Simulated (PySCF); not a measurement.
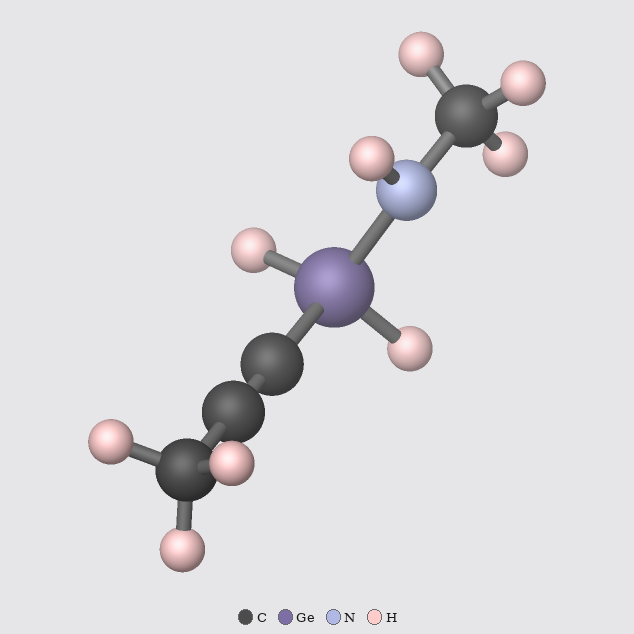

The computed structure is the end point of a GFN2-xTB optimisation. No frequency run is at hand to confirm it as a minimum. Properties computed with CAM-B3LYP/def2-SVPD, gas phase (PySCF 2.14.0). Excitations: vertical, linear response.

What does the calculation give?

The species is C₄H₉GeN (`CC#[C][GeH2][NH]C`).
- dipole moment: 1.17 D
- HOMO energy (Kohn–Sham orbital): −7.92 eV
- LUMO energy (Kohn–Sham orbital): 1.04 eV
- HOMO–LUMO gap: 8.96 eV
- mean static polarisability: 86.4 bohr³
- lowest vertical singlet excitation: 5.70 eV
- its oscillator strength: 0.006
- brightest of the 8 lowest singlets: 6.65 eV
- its oscillator strength: 0.03

The geometry is semi-empirical. Around Ge such bond lengths and angles can be off by a tenth of an ångström or more and by several degrees, and values that hang on the shape move with them.

Cost: the TDDFT CAM-B3LYP/def2-SVPD run behind this (15 atoms in its input) needed 47 s of wall time on one thread (processor not recorded).
